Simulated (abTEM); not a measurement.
# Intensity of 100 against tilt in MnS

MnS (space group P6₃mc, No. 186), with a = 4.014 Å and c = 6.463 Å. A beam of 100 keV electrons is tilted in steps through the Bragg condition of 100 (1.0 on the axis, a tilt of 5.33 mrad), in a multislice simulation (abTEM) with the atoms at rest. It is also turned 37 mrad off the zone axis [001], so that at the Bragg condition 67 % or more of the intensity stays in the row of reflections through the direct beam and 100.

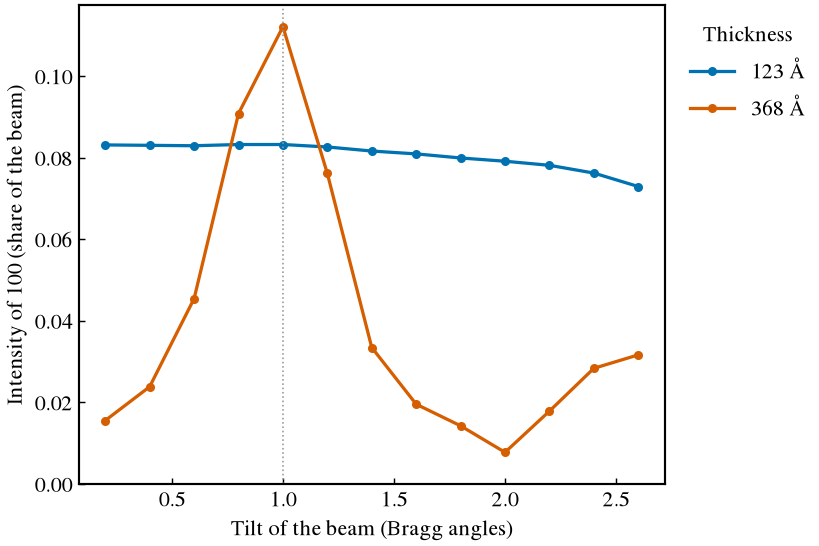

Behind 368 Å the highest value shown is 11 %, at the Bragg condition. The potential includes the change by bonding. With free atoms alone the curve for 368 Å would differ by up to 9 % of its highest value; such differences let electron diffraction measure bonding.

Run time: 24 s on 1 thread of Arm Neoverse V1, shared host (abTEM, rocking curves, MnS).
